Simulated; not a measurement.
```xyz
6

C     0.3046   -0.3189   -0.5606
C     0.5410    0.9256   -0.0766
Ga    1.6265    1.0834    1.6207
Ga   -0.4258    2.0579   -1.4681
H    -0.2811   -0.5255   -1.4877
H     0.6589   -1.2602   -0.1009
```

Geometry: PBE0-D3(BJ)/def2-SVP.

Level of theory: isolated molecule in a Gaussian basis; Kohn-Sham density functional theory, functional PBE0.

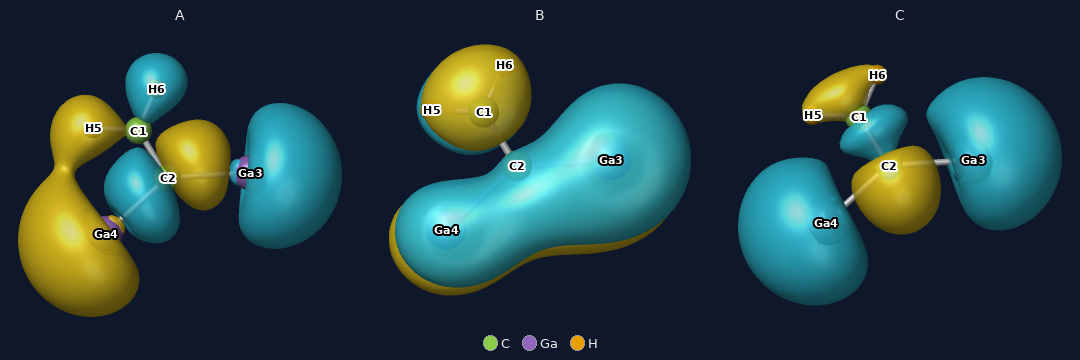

C2H2Ga2. Three frontier orbitals at ±0.06 Å⁻³ᐟ² (yellow and cyan are the two phases), in no order.

Order the three orbitals by energy and name them.

C is the HOMO−1 (−6.75 eV). By Hirshfeld shares it lies mainly on Ga3 (about 40 %), Ga4 (about 35 %) and C2 (about 20 %); it is symmetric in the molecular plane (an in-plane orbital: σ, lone-pair or in-plane π type). A is the HOMO (−5.11 eV). It lies mainly on Ga3 (about 35 %), Ga4 (about 30 %) and C2 (about 25 %); it is symmetric in the molecular plane (an in-plane orbital: σ, lone-pair or in-plane π type). B is the LUMO (−1.74 eV). By Hirshfeld shares it lies mainly on Ga3 (about 45 %), C1 (about 20 %), Ga4 (about 20 %) and C2 (about 10 %); it changes sign across the molecular plane (π type); π-bonding across C2–Ga4; π-antibonding (a node) across C1–C2.

What is the HOMO–LUMO gap?

3.37 eV between the orbital energies.

Run time: the run behind this (6 atoms in its input) took 8.4 s (wall time) on 2 threads of Arm Neoverse V1. Launch command: `dft run input.yaml --threads 2 --pin off --max-ram 4350MiB --events-out events.jsonl --progress --plain --runs-dir runs`. The host was shared with other jobs. The program was a development build.
